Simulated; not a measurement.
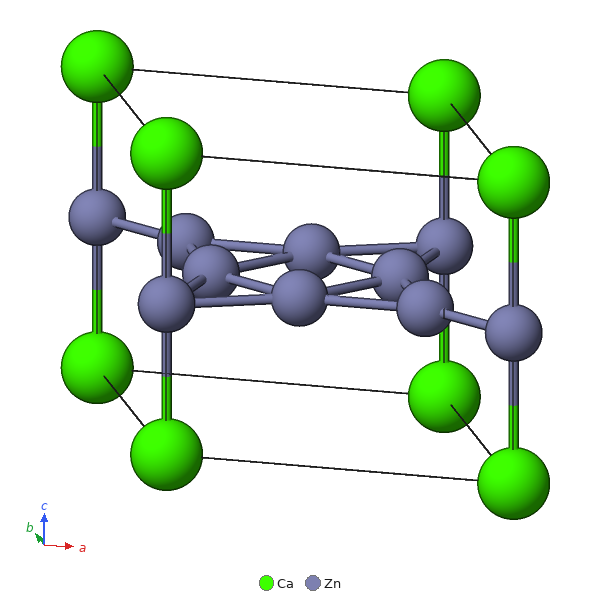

View slightly off an axis, drawn as a ball-and-stick model. The conventional unit cell is drawn as a box. Cell: a = 6.81 Å, b = 6.81 Å, c = 5.75 Å, α = 90.00°, β = 90.00°, γ = 120.00°.

The structure comes from a random cell made by a generator, so it need not be a real form of the compound. Earlier steps of the study, as a rule a relaxation of our own, may have changed the cell and positions, so they can lie some per cent off the listed ones. A calculation with the program used it as input.

Q: What structure is drawn here?

A: The stoichiometry is CaZn$_{7}$. Space group P6/mmm (No. 191), lattice primitive hexagonal. It has 8 atoms to the cell (1 Ca, 7 Zn). Each Ca is bonded to two Zn in a linear arrangement at about 2.9 Å. Zn takes two kinds of site: 6m with five Zn at about 2.5 Å; 1b with six Zn and two Ca (about 2.5 Å to Zn, 2.9 Å to Ca). The bonds build a three-dimensional framework.

The calculation used DFT PBE, scalar-relativistic, plane waves, PAW, with a 420 eV plane-wave basis, a 6×6×8 mesh of k-points, Gaussian smearing of 0.1 eV, no spin polarisation.

Q: How large a gap does the method give, if there is one?

A: A metal: bands cross the Fermi level.

Q: State the Bader charges by element.

A: Ca +1.36 e; Zn -0.68 to -0.11 e.

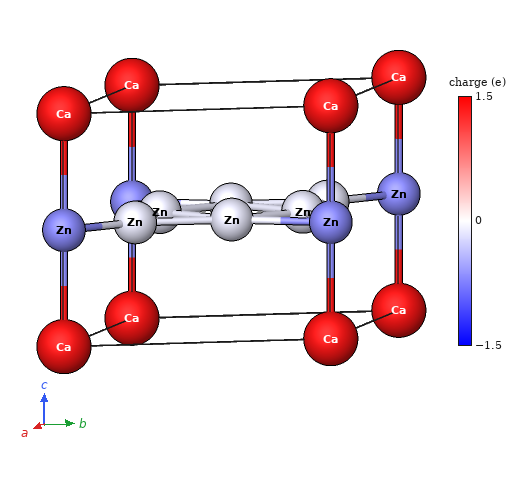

The atoms coloured by those charges. The run's cell of 8 atoms is drawn.

Q: Is this the optimised geometry for these settings?

A: Yes. All forces vanish to within 0.01 eV/Å. The pressure is 0.0 GPa, close to zero.

The PBE single point behind this (8 atoms in its input) took 99 s on one thread of AMD EPYC 9R45 (Zen 5), with a peak memory of 1.3 GiB. Launch command: `dft run input.yaml --threads 1 --pin off --max-ram 2560MiB --backend cpu --events-out ev --progress --plain --runs-dir out`. The host was shared with other jobs. The program was a development build.
